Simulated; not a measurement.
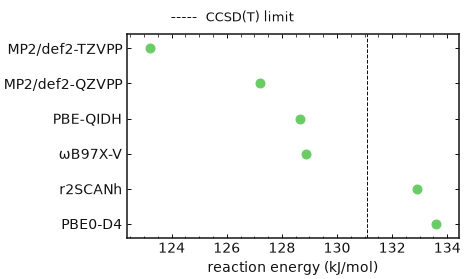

Electronic reaction energy of GeSiH₃ClF₂ ([F][Ge]([F])([SiH3])[Cl]) + CH₅BFN (CB(N)F) → CH₈BNSi (CB(N)[SiH3]) + GeClF₃ ([F][Ge]([F])([F])[Cl]) (SMILES in brackets) at several levels (functionals in def2-TZVPP unless a basis is named), isolated molecules at PBE0-D4 triple-zeta geometries, minima by their frequencies, no zero-point or thermal terms. The line is frozen-core CCSD(T) at the basis limit (MP2 extrapolated from triple and quadruple zeta, plus CCSD(T) less MP2 in a smaller set). PBE-QIDH holds a correlation term that converges slowly with the basis, so part of the distance to the limit is basis error. No dispersion term is added to PBE-QIDH and r2SCANh. The distance of MP2/def2-TZVPP and MP2/def2-QZVPP to the limit includes basis error. The limit lies 8.2 kJ/mol from CCSD(T)/def2-TZVPP, so the line itself is uncertain by a part of that.

**What range do the values span, the line included?**

From 123.2 kJ/mol (MP2/def2-TZVPP) to 133.6 kJ/mol (PBE0-D4).

**Give the values.**

| level | kJ/mol | less CCSD(T) limit |
| --- | --- | --- |
| MP2/def2-TZVPP | 123.2 | −7.9 |
| MP2/def2-QZVPP | 127.2 | −3.9 |
| PBE-QIDH | 128.6 | −2.4 |
| ωB97X-V | 128.9 | −2.2 |
| r2SCANh | 132.9 | 1.8 |
| PBE0-D4 | 133.6 | 2.5 |
| CCSD(T) limit | 131.1 | 0.0 |

Note: no scalar relativity up to krypton; outer-core shells are correlated without core-valence functions, which makes the correlated values less sure.
